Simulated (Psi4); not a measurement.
**Single-point calculation, with input and output: CH4AlO2**

- system: CH4AlO2, multiplicity 2
- method: r2SCAN/cc-pVTZ, UKS (Psi4 1.11)

A bond length was changed on purpose from its optimised value.

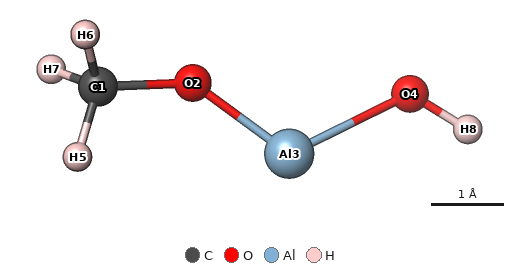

*The input geometry (ball-and-stick view, seen at a tilt; atoms are numbered from 1 in the order of the input). Sticks mark near contacts.*

Bond lengths as drawn: Al–O 1.68 to 2.04 Å, C–H 1.09 to 1.10 Å, C–O 1.39 Å and H–O 0.96 Å.

### The input (input.dat)
```
memory 1.6 GB

molecule {
  0 2
  C      0.400553     1.524350    -0.950862
  O      0.072053     0.440950    -0.136662
  Al     0.045253    -1.241150    -0.187962
  O     -0.601900    -2.191900     1.497900
  H      0.769053     1.216750    -1.936862
  H     -0.477547     2.160850    -1.101762
  H      1.177853     2.129950    -0.473462
  H     -0.646300    -3.146000     1.548200
  symmetry c1
}

set reference uks
set puream true
set scf_type df
set dft_radial_points 99
set dft_spherical_points 590
set maxiter 100

E, wfn = energy('r2scan/cc-pVTZ', return_wfn=True)
print_variables()
```

Machine: 1 thread of AMD EPYC (Zen 5), 16 GiB of memory available, shared host.

Launched with:
```bash
psi4 -i input.dat -o output.dat -n 1
```

### What the program printed
```
Psi4 1.11 release

   => Loading Basis Set <=

    Name: CC-PVTZ
    Role: ORBITAL
    Keyword: BASIS

         ---------------------------------------------------------
                                   SCF
                              UKS Reference
                        1 Threads,   1525 MiB Core
         ---------------------------------------------------------

  ==> Geometry <==

    Molecular point group: c1
    Full point group: C1

    Geometry (in Angstrom), charge = 0, multiplicity = 2:

       Center              X                  Y                   Z               Mass
    ------------   -----------------  -----------------  -----------------  -----------------
         C            0.422121919419     2.068626680268    -0.995017551573    12.000000000000
         O            0.093621919419     0.985226680268    -0.180817551573    15.994914619570
         AL           0.066821919419    -0.696873319732    -0.232117551573    26.981538530000
         O           -0.580331080581    -1.647623319732     1.453744448427    15.994914619570
         H            0.790621919419     1.761026680268    -1.981017551573     1.007825032230
         H           -0.455978080581     2.705126680268    -1.145917551573     1.007825032230
         H            1.199421919419     2.674226680268    -0.517617551573     1.007825032230
         H           -0.624731080581    -2.601723319732     1.504044448427     1.007825032230

  Running in c1 symmetry.

  Rotational constants: A =      0.95190  B =      0.08524  C =      0.07940 [cm^-1]
  Rotational constants: A =  28537.26523  B =   2555.53582  C =   2380.41217 [MHz]
  Nuclear repulsion =  141.669477240676144

  Charge       = 0
  Multiplicity = 2
  Electrons    = 39
  Nalpha       = 20
  Nbeta        = 19

  ==> Algorithm <==

  SCF Algorithm Type is DF.
  DIIS enabled.
  MOM disabled.
  Fractional occupation disabled.
  Guess Type is SAD.
  Energy threshold   = 1.00e-06
  Density threshold  = 1.00e-06
  Integral threshold = 1.00e-12

  ==> Primary Basis <==

  Basis Set: CC-PVTZ
    Blend: CC-PVTZ
    Number of shells: 66
    Number of basis functions: 180
    Number of Cartesian functions: 204
    Spherical Harmonics?: true
    Max angular momentum: 3

  ==> DFT Potential <==

   => LibXC <=

    Version 7.1.2

   => Composite Functional: R2SCAN <=

    r2SCAN Meta-GGA XC Functional  (0.1021/acs.jpclett.0c02405)

    Deriv               =              1
    GGA                 =           TRUE
    Meta                =           TRUE

    Exchange Hybrid     =          FALSE
    MP2 Hybrid          =          FALSE

   => Exchange Functionals <=

    1.0000   XC_MGGA_X_R2SCAN

   => Correlation Functionals <=

    1.0000   XC_MGGA_C_R2SCAN

   => LibXC Density Thresholds  <==

    XC_MGGA_C_R2SCAN:  1.00E-15
    XC_MGGA_X_R2SCAN:  1.00E-11

   => Molecular Quadrature <=

    Radial Scheme          =       TREUTLER
    Pruning Scheme         =           NONE
    Nuclear Scheme         =       TREUTLER

    Blocking Scheme        =         OCTREE
    BS radius alpha        =              1
    Pruning alpha          =              1
    Radial Points          =             99
    Spherical Points       =            590
    Total Points           =         446596
    Total Blocks           =           3214
    Max Points             =            256
    Max Functions          =            168
    Weights Tolerance      =       1.00E-15

   => Loading Basis Set <=

    Name: (CC-PVTZ AUX)
    Role: JKFIT
    Keyword: DF_BASIS_SCF

  ==> Integral Setup <==

  DFHelper Memory: AOs need 0.111 GiB; user supplied 0.111 GiB.
  SCF_SUBTYPE=INCORE selected. In-core MEM_DF algorithm will be used.
  Using in-core AOs.

  ==> MemDFJK: Density-Fitted J/K Matrices <==

    J tasked:                   Yes
    K tasked:                    No
    wK tasked:                   No
    Memory [MiB]:               113
    Algorithm:                 Core
    Schwarz Cutoff:           1E-12
    Mask sparsity (%):      11.4012
    Fitting Condition:        1E-10

   => Auxiliary Basis Set <=

  Basis Set: (CC-PVTZ AUX)
    Blend: CC-PVTZ-JKFIT
    Number of shells: 152
    Number of basis functions: 478
    Number of Cartesian functions: 573
    Spherical Harmonics?: true
    Max angular momentum: 4

  Cached 25.0% of DFT collocation blocks in 0.976 [GiB].

  Minimum eigenvalue in the overlap matrix is 1.7894819995E-03.
  Reciprocal condition number of the overlap matrix is 2.6409225758E-04.
    Using symmetric orthogonalization.

  ==> Pre-Iterations <==

  SCF Guess: Superposition of Atomic Densities via on-the-fly atomic UHF (no occupation information).

   -------------------------
    Irrep   Nso     Nmo
   -------------------------
     A        180     180
   -------------------------
    Total     180     180
   -------------------------

  ==> Iterations <==

                           Total Energy        Delta E     RMS |[F,P]|

   @DF-UKS iter SAD:  -432.46405345445066   -4.32464e+02   0.00000e+00
   @DF-UKS iter   1:  -432.80575335983781   -3.41700e-01   6.57478e-03 DIIS/ADIIS
   @DF-UKS iter   2:  -428.01166639792234    4.79409e+00   1.61131e-02 DIIS/ADIIS
   @DF-UKS iter   3:  -433.26846762727922   -5.25680e+00   2.36530e-03 DIIS/ADIIS
   @DF-UKS iter   4:  -433.27574792050302   -7.28029e-03   2.71928e-03 DIIS/ADIIS
   @DF-UKS iter   5:  -433.36900595621660   -9.32580e-02   7.66912e-04 DIIS/ADIIS
   @DF-UKS iter   6:  -433.37543450296636   -6.42855e-03   2.74527e-04 DIIS/ADIIS
   @DF-UKS iter   7:  -433.37653603791091   -1.10153e-03   6.73544e-05 DIIS
   @DF-UKS iter   8:  -433.37661300574439   -7.69678e-05   1.59830e-05 DIIS
   @DF-UKS iter   9:  -433.37662130014735   -8.29440e-06   5.28745e-06 DIIS
   @DF-UKS iter  10:  -433.37662290255957   -1.60241e-06   2.62508e-06 DIIS
   @DF-UKS iter  11:  -433.37662309760685   -1.95047e-07   5.74576e-07 DIIS
  Energy and wave function converged.

  ==> Post-Iterations <==

   Electrons on quadrature grid:
      Nalpha   =   19.9999996579 ; deviation = -3.421e-07
      Nbeta    =   18.9999996360 ; deviation = -3.640e-07
      Ntotal   =   38.9999992939 ; deviation = -7.061e-07

   @Spin Contamination Metric:   5.837444798E-03
   @S^2 Expected:                7.500000000E-01
   @S^2 Observed:                7.558374448E-01
   @S   Expected:                5.000000000E-01
   @S   Observed:                5.000000000E-01

    Orbital Energies [Eh]
    ---------------------

    Alpha Occupied:

       1A    -55.805390     2A    -18.956504     3A    -18.924838
       4A    -10.086541     5A     -4.096950     6A     -2.637836
       7A     -2.635657     8A     -2.630815     9A     -0.970366
      10A     -0.896828    11A     -0.649103    12A     -0.462413
      13A     -0.419372    14A     -0.418299    15A     -0.405074
      16A     -0.299743    17A     -0.275428    18A     -0.269810
      19A     -0.244446    20A     -0.199209

    Alpha Virtual:

      21A     -0.063022    22A      0.000616    23A      0.018263
      24A      0.071736    25A      0.101913    26A      0.124544
      27A      0.125743    28A      0.148897    29A      0.152590
      30A      0.179983    31A      0.191654    32A      0.197886
      33A      0.211373    34A      0.218866    35A      0.264716
      36A      0.291755    37A      0.324987    38A      0.329520
      39A      0.376562    40A      0.401958    41A      0.466213
      42A      0.469322    43A      0.481180    44A      0.502124
      45A      0.540684    46A      0.581003    47A      0.604496
      48A      0.654222    49A      0.657215    50A      0.676176
      51A      0.694075    52A      0.707368    53A      0.707881
      54A      0.724166    55A      0.725706    56A      0.767084
      57A      0.784849    58A      0.837514    59A      0.839037
      60A      0.865522    61A      0.883732    62A      0.932522
      63A      0.938576    64A      0.956888    65A      0.977075
      66A      0.998275    67A      1.008883    68A      1.020558
      69A      1.047974    70A      1.069968    71A      1.107371
      72A      1.159603    73A      1.192969    74A      1.259727
      75A      1.323903    76A      1.357816    77A      1.360757
      78A      1.364419    79A      1.378922    80A      1.437244
      81A      1.501092    82A      1.570244    83A      1.658625
      84A      1.714991    85A      1.799309    86A      1.866591
      87A      1.882411    88A      1.901269    89A      1.999350
      90A      2.016883    91A      2.066135    92A      2.109900
      93A      2.196096    94A      2.229134    95A      2.300178
      96A      2.309077    97A      2.418676    98A      2.502822
      99A      2.641941   100A      2.705411   101A      2.766351
     102A      2.794979   103A      2.840028   104A      2.867433
     105A      2.945823   106A      2.952740   107A      3.029617
     108A      3.089688   109A      3.097931   110A      3.152371
     111A      3.362308   112A      3.390156   113A      3.390837
     114A      3.396496   115A      3.405885   116A      3.473430
     117A      3.511330   118A      3.526617   119A      3.537606
     120A      3.582996   121A      3.597954   122A      3.724856
     123A      3.783145   124A      3.799989   125A      3.874600
     126A      3.894056   127A      3.898917   128A      3.927242
     129A      3.983582   130A      4.009517   131A      4.098066
     132A      4.101169   133A      4.221788   134A      4.301762
     135A      4.341296   136A      4.356678   137A      4.380820
     138A      4.381022   139A      4.477072   140A      4.626446
     141A      4.774683   142A      4.841077   143A      4.936845
     144A      5.009848   145A      5.038993   146A      5.061687
     147A      5.068813   148A      5.100663   149A      5.202228
     150A      5.274626   151A      5.282163   152A      5.356935
     153A      5.365639   154A      5.393963   155A      5.424512
     156A      5.571999   157A      5.588771   158A      5.617361
     159A      5.680859   160A      5.961570   161A      5.981248
     162A      6.087538   163A      6.178046   164A      6.252614
     165A      6.450396   166A      6.506633   167A      6.538065
     168A      6.573837   169A      6.587995   170A      6.676382
     171A      6.865604   172A      6.876642   173A      6.979600
     174A      7.090827   175A      7.102118   176A      7.287714
     177A      7.368036   178A      9.884471   179A     11.106511
     180A     13.173486

    Beta Occupied:

       1A    -55.803072     2A    -18.953960     3A    -18.919271
       4A    -10.086558     5A     -4.094601     6A     -2.634979
       7A     -2.630943     8A     -2.627896     9A     -0.966170
      10A     -0.885515    11A     -0.647526    12A     -0.457613
      13A     -0.418132    14A     -0.417325    15A     -0.400262
      16A     -0.279501    17A     -0.267844    18A     -0.264507
      19A     -0.241075

    Beta Virtual:

      20A     -0.120463    21A     -0.015152    22A      0.022416
      23A      0.039283    24A      0.078382    25A      0.112264
      26A      0.127868    27A      0.134734    28A      0.161260
      29A      0.187450    30A      0.188334    31A      0.213958
      32A      0.218020    33A      0.222552    34A      0.225041
      35A      0.274542    36A      0.294061    37A      0.333581
      38A      0.339102    39A      0.391909    40A      0.403384
      41A      0.473186    42A      0.481252    43A      0.484125
      44A      0.506900    45A      0.543841    46A      0.586519
      47A      0.612897    48A      0.659907    49A      0.671205
      50A      0.688305    51A      0.712473    52A      0.732523
      53A      0.738257    54A      0.744402    55A      0.751490
      56A      0.776945    57A      0.802069    58A      0.856106
      59A      0.858369    60A      0.885463    61A      0.886801
      62A      0.940579    63A      0.945305    64A      0.970539
      65A      0.991587    66A      1.003940    67A      1.017499
      68A      1.025792    69A      1.057134    70A      1.082854
      71A      1.111134    72A      1.167657    73A      1.196838
      74A      1.267930    75A      1.330997    76A      1.362644
      77A      1.366404    78A      1.369987    79A      1.381256
      80A      1.444085    81A      1.512988    82A      1.574276
      83A      1.668145    84A      1.728202    85A      1.805861
      86A      1.875662    87A      1.886665    88A      1.912041
      89A      2.002513    90A      2.029770    91A      2.072070
      92A      2.116304    93A      2.205472    94A      2.231989
      95A      2.302434    96A      2.312727    97A      2.424185
      98A      2.509451    99A      2.644508   100A      2.707854
     101A      2.767349   102A      2.796585   103A      2.840126
     104A      2.869438   105A      2.946250   106A      2.953953
     107A      3.030133   108A      3.092353   109A      3.098484
     110A      3.155579   111A      3.365487   112A      3.391590
     113A      3.392224   114A      3.396746   115A      3.407631
     116A      3.474061   117A      3.512241   118A      3.528010
     119A      3.539989   120A      3.585650   121A      3.598923
     122A      3.741991   123A      3.783398   124A      3.801516
     125A      3.875410   126A      3.896882   127A      3.899759
     128A      3.927648   129A      3.990967   130A      4.015988
     131A      4.101580   132A      4.102020   133A      4.221211
     134A      4.302839   135A      4.351296   136A      4.361002
     137A      4.381774   138A      4.382783   139A      4.480927
     140A      4.633217   141A      4.774983   142A      4.842270
     143A      4.937408   144A      5.022182   145A      5.042499
     146A      5.064039   147A      5.073493   148A      5.104050
     149A      5.208032   150A      5.297134   151A      5.304790
     152A      5.358354   153A      5.367001   154A      5.397426
     155A      5.428421   156A      5.587295   157A      5.603050
     158A      5.624093   159A      5.685523   160A      5.962742
     161A      5.981851   162A      6.088505   163A      6.186600
     164A      6.257230   165A      6.470112   166A      6.529270
     167A      6.548233   168A      6.584389   169A      6.610482
     170A      6.693549   171A      6.878791   172A      6.882926
     173A      6.984114   174A      7.102975   175A      7.114820
     176A      7.297488   177A      7.378878   178A      9.890479
     179A     11.117381   180A     13.175578

    Final Occupation by Irrep:
              A
    DOCC [    19 ]
    SOCC [     1 ]
    NA   [    20 ]
    NB   [    19 ]

  @DF-UKS Final Energy:  -433.37662309760685

   => Energetics <=

    Nuclear Repulsion Energy =            141.6694772406761444
    One-Electron Energy =                -880.3276869478290791
    Two-Electron Energy =                 347.9405400524952938
    DFT Exchange-Correlation Energy =     -42.6589534429491550
    Empirical Dispersion Energy =           0.0000000000000000
    VV10 Nonlocal Energy =                  0.0000000000000000
    Total Energy =                       -433.3766230976068528

  UHF NO Occupations:
  HONO-2 :   18  A 1.9991965
  HONO-1 :   19  A 1.9981869
  HONO-0 :   20  A 1.0000000
  LUNO+0 :   21  A 0.0018131
  LUNO+1 :   22  A 0.0008035
  LUNO+2 :   23  A 0.0002134
  LUNO+3 :   24  A 0.0000273

Computation Completed

Properties will be evaluated at   0.000000,   0.000000,   0.000000 [a0]

Properties computed using the SCF density matrix

 Multipole Moments:

 ------------------------------------------------------------------------------------
     Multipole            Electronic (a.u.)      Nuclear  (a.u.)        Total (a.u.)
 ------------------------------------------------------------------------------------

 L = 1.  Multiply by 2.5417464519 to convert [e a0] to [Debye]
 Dipole X            :         -0.4393296            0.7881629            0.3488333
 Dipole Y            :         -4.8706609            4.8979632            0.0273023
 Dipole Z            :          0.8390557           -1.7852744           -0.9462187
 Magnitude           :                                                    1.0088409

 ------------------------------------------------------------------------------------

	total time  =         77 seconds =       1.28 minutes

  Variable Map:
  ----------------------------------------------------------------------------
  "CURRENT ENERGY"              =>    -433.376623097607
  "CURRENT REFERENCE ENERGY"    =>    -433.376623097607
  "DD SOLVATION ENERGY"         =>       0.000000000000
  "DFT FUNCTIONAL TOTAL ENERGY" =>    -433.376623097607
  "DFT TOTAL ENERGY"            =>    -433.376623097607
  "DFT VV10 ENERGY"             =>       0.000000000000
  "DFT XC ENERGY"               =>     -42.658953442949
  "GRID ELECTRONS ALPHA"        =>      19.999999657882
  "GRID ELECTRONS BETA"         =>      18.999999635986
  "GRID ELECTRONS TOTAL"        =>      38.999999293868
  "NUCLEAR REPULSION ENERGY"    =>     141.669477240676
  "ONE-ELECTRON ENERGY"         =>    -880.327686947829
  "PCM POLARIZATION ENERGY"     =>       0.000000000000
  "PE ENERGY"                   =>       0.000000000000
  "SCF ITERATION ENERGY"        =>    -433.376623097607
  "SCF ITERATIONS"              =>      11.000000000000
  "SCF TOTAL ENERGY"            =>    -433.376623097607
  "TWO-ELECTRON ENERGY"         =>     347.940540052495
  "XC GRID RADIAL POINTS"       =>      99.000000000000
  "XC GRID SPHERICAL POINTS"    =>     590.000000000000
  "XC GRID TOTAL POINTS"        =>  446596.000000000000

  Array Variable Map:
  ----------------------------------------------------------------------------
  "CURRENT DIPOLE"              =>       0.348833323562 ... -0.946218677213 1 by 3
  "SCF DIPOLE"                  =>       0.348833323562 ... -0.946218677213 1 by 3
  "SCF TOTAL ENERGIES"          =>    -432.464053454451 ... -433.376623097607 1 by 12

    Psi4 run time: 0:01:17.42
```

### Results in brief

```csv
quantity,value
outcome,converged
total energy,−433.376623 hartree
basis functions,180
⟨S²⟩,0.756
dipole moment,2.56 D
wall time,78 s
peak memory,1.4 GiB
```
